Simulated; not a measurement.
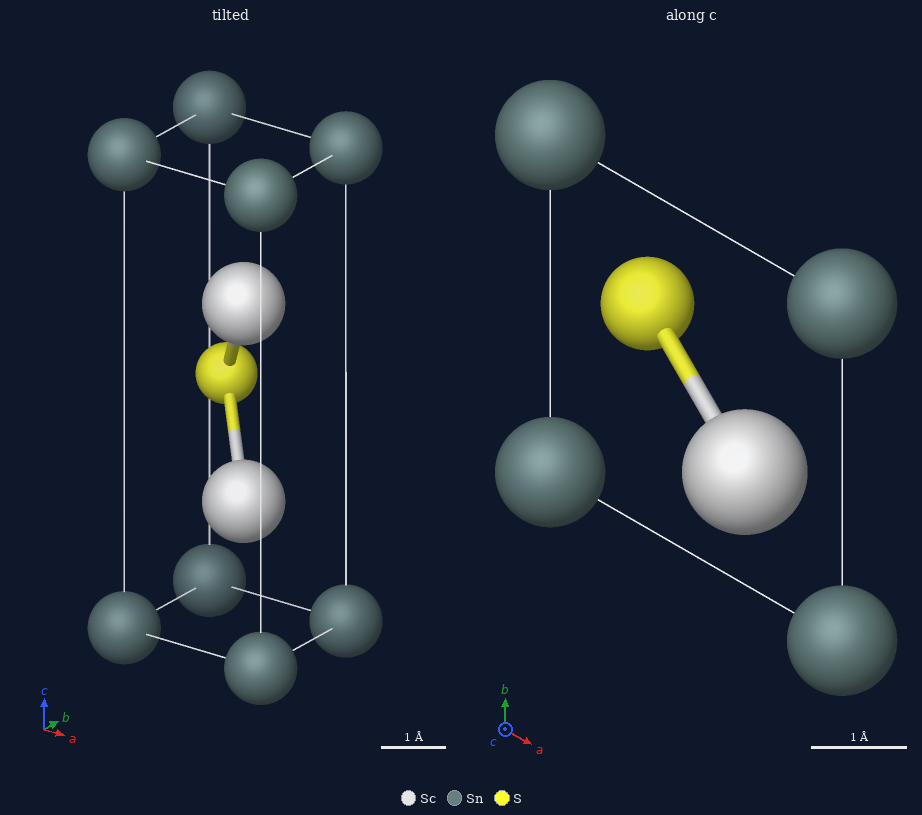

Structure drawing (ball-and-stick), viewed slightly off an axis and along the c axis. Atoms at the boundary of the conventional unit cell (the box) are drawn once for each face, edge or corner they touch.

Sc₂SnS, space group P-6m2 (No. 187), a = 3.549 Å, b = 3.549 Å, c = 7.711 Å, α = 90.00°, β = 90.00°, γ = 120.00°. Starting structure: a structure type filled with these elements by a generator (whether the compound takes this form wasn't checked). Earlier steps of the study, as a rule a relaxation of our own, may have changed the cell and positions, so they can lie some per cent off the listed ones. A calculation with the program used it as input.

This one geometry was computed with an electronic-structure code (DFT, plane waves, PAW) at three levels of theory: LDA, PBE and r2SCAN.

Question: Which level gives the highest pressure at this volume, and what does that say about its equilibrium volume?

Answer: Highest: PBE (0.0 GPa), which points to the largest equilibrium volume. Lowest, with the smallest volume: LDA (-5.9 GPa). Levels within 0.5 GPa of each other can't be told apart.

Question: How does the band gap change with the level of theory?

Answer: All levels give a metal.

Question: Collect the results in a table.

Answer:
| level | cutoff (eV) | k-mesh of the run's cell | gap (eV) | pressure (GPa) |
| --- | --- | --- | --- | --- |
| LDA | 420 | 18×18×6 | metal | -5.9 |
| PBE | 420 | 18×18×6 | metal | 0.0 |
| r2SCAN | 500 | 18×18×6 | metal | -0.7 |

Gaps are taken on the k-mesh, the band path or extra points of each run.

Wall time of the runs with 4 atoms in the input: PBE single point, 62 s; LDA single point, 62 s; r2SCAN single point, 1.9 min. They ran on one thread of Intel Xeon 6975P-C (Granite Rapids). Launch command: `dft run input.yaml --threads 1 --pin off --max-ram 3072MiB --backend cpu --events-out ev --progress --plain --runs-dir out`. Each time covers all that its run computed. The hosts were shared, so the times are rough. The program was a development build.
